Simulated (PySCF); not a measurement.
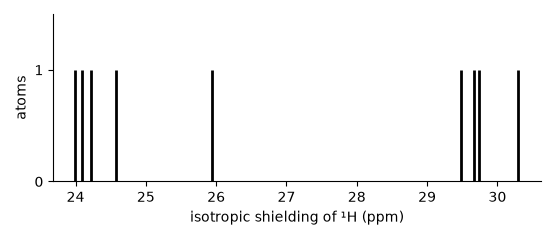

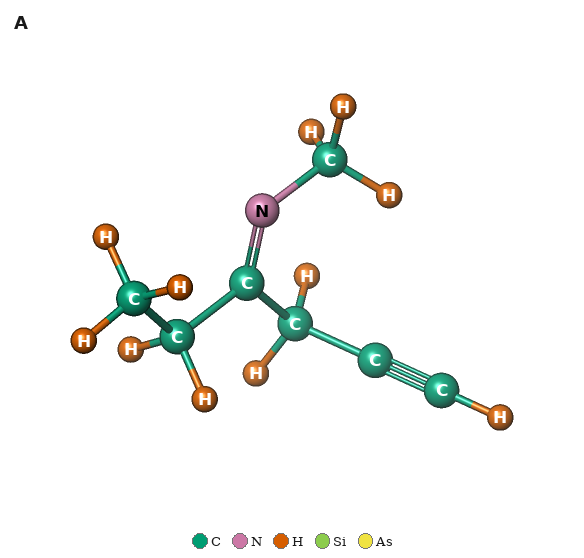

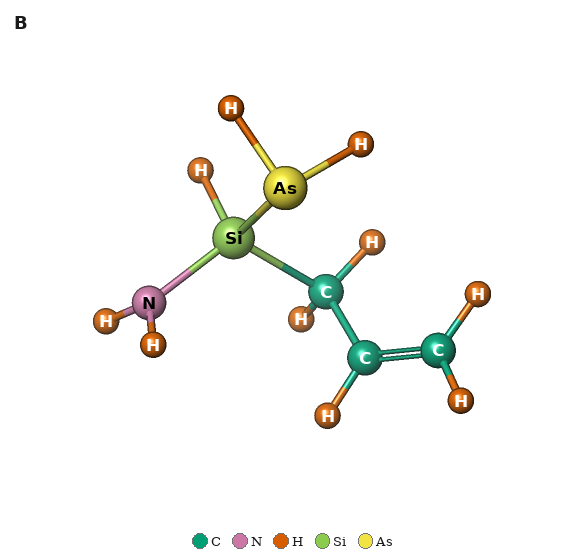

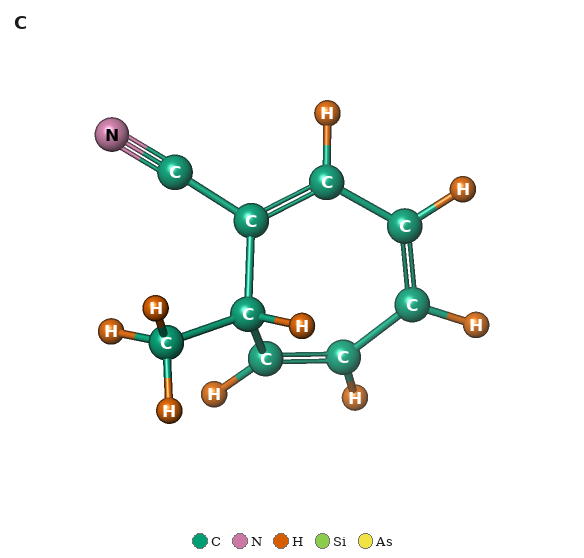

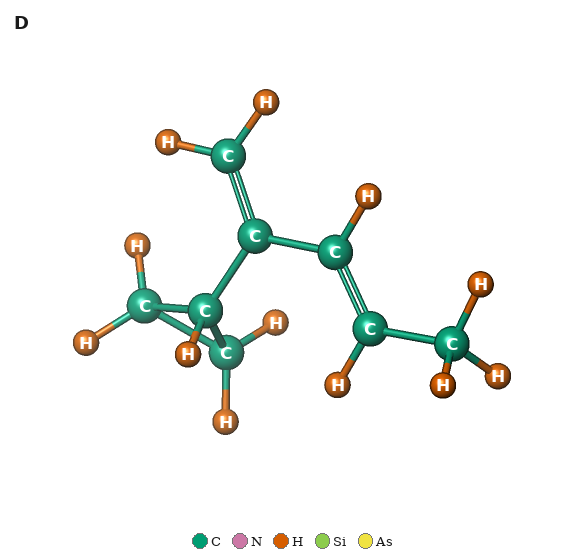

The sticks are computed shieldings of one of the molecules, for one fixed geometry (PBE0-D3(BJ)/def2-SVP) without averaging over rotations. Low shielding means a high chemical shift. Method: GIAO PBE0/pcSseg-1 NMR shielding, non-relativistic, IEF-PCM benzene (PySCF 2.14.0).

**Which molecule gives this pattern?**

C, `C[C@H]1C=CC=CC=C1C#N`. Its 9 H atoms give lines at 24.00, 24.09, 24.22, 24.57, 25.95, 29.49, 29.67, 29.75, 30.30 ppm.

Run times: 4 timed runs behind this (PBE0/pcSseg-1 NMR shielding; inputs of 16 to 20 atoms) needed 29 to 43 s of wall time each, on one thread (processor not recorded).
